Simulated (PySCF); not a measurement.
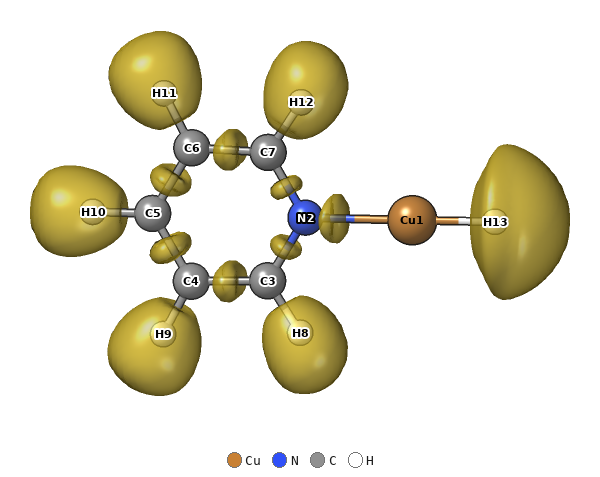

C5H6CuN (Cu(py)H). Isosurface of the ELF at 0.85 (yellow), seen at a tilt. Core shells and regions of very low density are left out.

Geometry: PBE0-D3(BJ)/def2-SVP.

Theory: CAM-B3LYP/def2-SVPD, SCF density, gas phase (PySCF).

```xyz
13

Cu   -0.0187    0.0026   -2.8769
N    -0.0014   -0.0034   -0.9302
C     0.7872   -0.8494   -0.2528
C     0.8258   -0.8852    1.1359
C     0.0154   -0.0080    1.8522
C    -0.8041    0.8711    1.1485
C    -0.7820    0.8401   -0.2407
H     1.4069   -1.5195   -0.8536
H     1.4849   -1.5931    1.6420
H     0.0222   -0.0096    2.9444
H    -1.4569    1.5770    1.6649
H    -1.4089    1.5125   -0.8320
H    -0.0399    0.0128   -4.3796
```

Where are the electrons localised?

The surface consists of four regions between bonded C–C atoms (shared pairs), two regions between bonded C–N atoms (shared pairs), six regions around hydrogen nuclei and one lobe of the valence shell of N pointing towards Cu. Profiles from the grid: C–N (1.34 Å): the ELF peaks at about 0.90 between the atoms: localised, covalent bonding. C–C (1.39 Å): the ELF peaks at about 0.95 between the atoms: a covalent bond.

Time and hardware: the TDDFT CAM-B3LYP/def2-SVPD run behind this (13 atoms in its input) took 77 s of wall time on one thread of Arm Neoverse V1, with a peak memory of 1 GiB. The host was shared, so the time is rough.
